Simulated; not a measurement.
# Unstable phonons of NaI

NaI, cubic, space group Pm3̄m (No. 221), a = 3.988 Å. Frequencies computed with PBEsol by density-functional perturbation theory on 4 × 4 × 4 wavevectors, at the computed lattice constants.

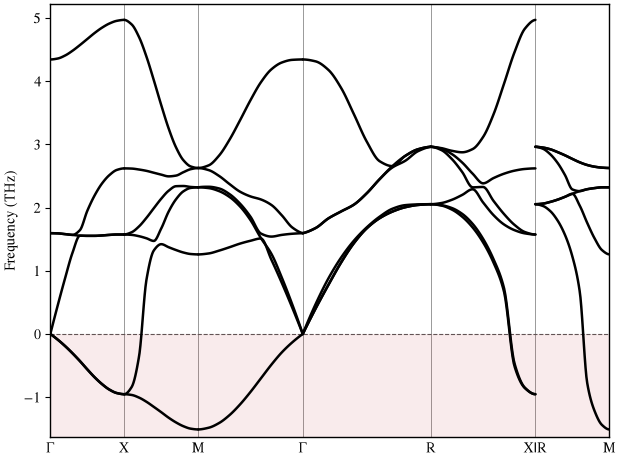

What lies below zero in the plot are imaginary frequencies. Two branches dip below zero; the softest mode has 1.51i THz, at M. In the harmonic approximation the energy therefore falls when the atoms are displaced along that mode, so this structure of NaI isn't a minimum of the energy with PBEsol. In it I has 100 % of the kinetic energy. Interpolated over the whole Brillouin zone, roughly 10 % of the modes are imaginary.

The structure was drawn up for calculations; no measured crystal of this kind stands behind it.

Cost of the run (DFPT phonons, PBEsol, NaI, 2 atoms, k-mesh 12×12×12, cutoff 420 eV, q-mesh 4×4×4): 4.3 min of wall time on 4 threads of AMD EPYC 7R13 (Zen 3), shared host.
